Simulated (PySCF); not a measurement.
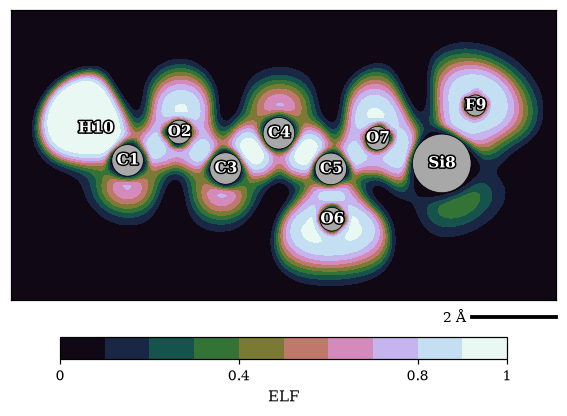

C₄H₉FO₃Si (SMILES COCCC(=O)O[SiH2]F). Electron localisation function on the plane of atoms O6, C5 and O7. Grey discs cover the atomic cores.

Geometry: GFN2-xTB.

The calculation used PBE0/pcSseg-1, SCF density, gas phase, non-relativistic in PySCF 2.14.0.

Input file:

```
{"job": {"kind": "nmr", "xc": "PBE0", "basis": "pcSseg-1"}, "charge": 0, "multiplicity": 1}
C      3.569421    -0.464767     0.454805
O      2.394480     0.302923     0.496167
C      1.251706    -0.419370     0.102052
C      0.045687     0.509013     0.185104
C     -1.227245    -0.181590    -0.218166
O     -1.320360    -1.325813    -0.569760
O     -2.281748     0.626207    -0.146392
Si    -3.831321     0.203869    -0.515985
F     -4.542889     1.603361    -0.217855
H      4.377790     0.189294     0.774510
H      3.772071    -0.829430    -0.559839
H      3.505731    -1.326991     1.130049
H      1.100235    -1.289641     0.758727
H      1.366995    -0.793699    -0.926637
H      0.194752     1.376332    -0.461810
H     -0.065128     0.886733     1.203846
H     -4.346169    -0.763462     0.429831
H     -3.972765    -0.069937    -1.930305
```

Command:

```sh
OMP_NUM_THREADS=1 python probes_run.py task.json out
```

Q: What do the fields say about this system?

A:
- The plane passes through C, O, Si, F and H nuclei.
- C–O (1.20 Å): the ELF peaks at about 0.85 between the atoms; a short, multiple covalent bond.
- C–C (1.50 Å): the ELF peaks at about 0.95 between the atoms, as expected for a covalent bond.
- Si–F (1.60 Å): the ELF peaks at about 0.85 in the valence shell of F, 0.5 Å from its nucleus, and is about 0.50 at the midpoint.
- Si–O (1.65 Å): the ELF peaks at about 0.90 between the atoms: a shared but strongly polarised pair.
- C–H (1.09 Å): the ELF climbs to about 1 towards the hydrogen, as it does in any bond to H: an ordinary covalent bond to hydrogen.
- The ELF also peaks beside O6, O7, O2 and F9, away from the bonds: lone-pair regions.

Cost: the PBE0/pcSseg-1 NMR shielding run behind this (18 atoms in its input) needed 81 s of wall time on one thread of Arm Neoverse N1, with a peak memory of 0.91 GiB. The host was shared with other jobs, which can slow a run.
